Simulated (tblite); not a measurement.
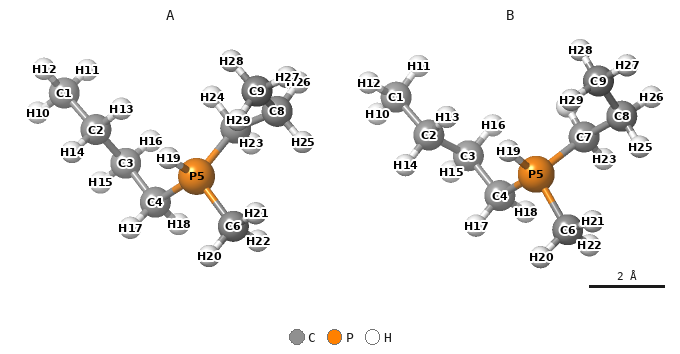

Two geometries of C₈H₂₀P (charge +1), drawn at one scale. One is the start of a relaxation, the other its converged end. The picture is a ball-and-stick view, seen at a tilt.

All numbers below come from GFN2-xTB geometry optimisation, gas phase (tblite). 

### Which of the two is the end point?

Structure A is the relaxed one. The atom that moves furthest after the best rigid fit is H28 (0.66 Å). Largest moves by element: H 0.66 Å, C 0.35 Å, P 0.11 Å. Near-neighbour distances that change, for instance: P5–H19 1.415 → 1.375 Å, P5–C7 1.794 → 1.816 Å, C4–P5 1.801 → 1.818 Å, C3–H16 1.107 → 1.092 Å. Among the angles between lasting bonds that change: C6–P5–H19 114.2° → 107.0°, C6–P5–C7 104.3° → 111.0°, C4–P5–C7 104.7° → 111.2°. After 155 geometry steps the energy has fallen by 6.45 kcal/mol. The run took 2 s on 1 thread of AMD EPYC 7R43 64-Core Processor, on a shared host.
